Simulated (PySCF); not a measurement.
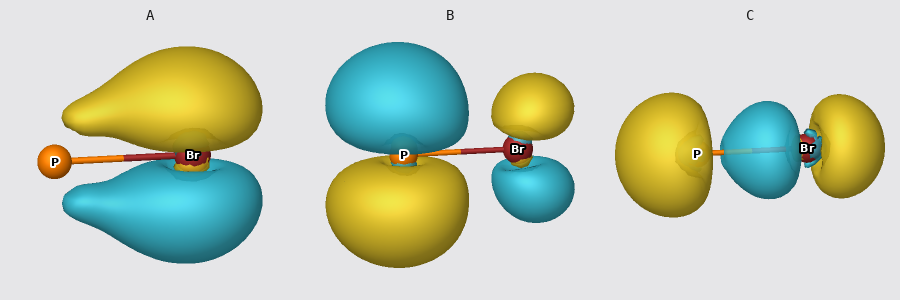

*PBr (triplet). Three frontier β-spin orbitals, each drawn at the value that holds 80 % of its norm (yellow and cyan are the two phases), in no order; of a degenerate pair one member is drawn.*

These are results of PBE0/def2-TZVPPD, non-relativistic Hamiltonian with scalar-relativistic core potentials where named, at a bond length of 2.180 Å (PySCF 2.14.0), not measurements.

Question: Name the orbitals and rank them from lowest to highest energy.

Answer: Orbital C: σ, occupied in this spin, −9.83 eV; shared between the atoms (P 55 %, Br 45 %).
Orbital A: π, occupied in this spin, −9.31 eV; mainly on Br (90 %).
Orbital B: π, empty in this spin, −2.96 eV; mainly on P (85 %).
